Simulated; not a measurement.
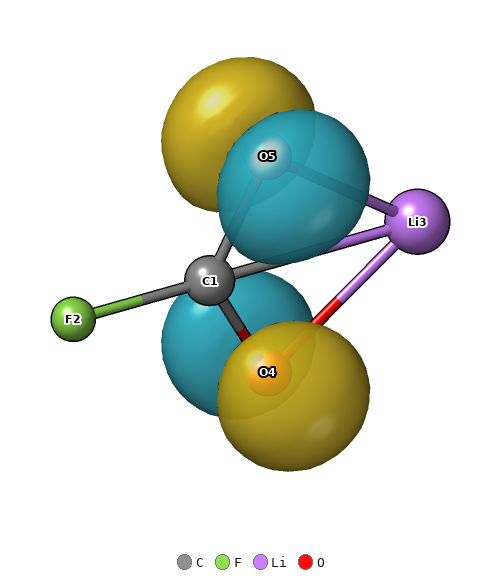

The picture shows: CFLiO2. The HOMO−1 at ±0.2 Å⁻³ᐟ² (yellow and cyan are the two phases), seen at a tilt.

Geometry: BLYP-D3(BJ)/def2-SVP.

These are results of isolated molecule in a Gaussian basis; Kohn-Sham density functional theory, functional PBE0, not measurements.

```xyz
5

C    -0.6090    0.7715   -0.6549
F     0.6471    0.7098   -0.1370
Li   -2.5224    0.8653   -1.4434
O    -0.8413    0.0895   -1.6920
O    -1.4452    1.5061   -0.0582
```

### Describe this orbital and give its energy.

It lies mainly on O4 (about 45 %) and O5 (about 45 %); it changes sign across the molecular plane (π type). Its energy is −8.51 eV.

The run behind this (5 atoms in its input) needed 6 s of wall time on one thread of Arm Neoverse V1. The host was shared with other jobs. The program was a development build.
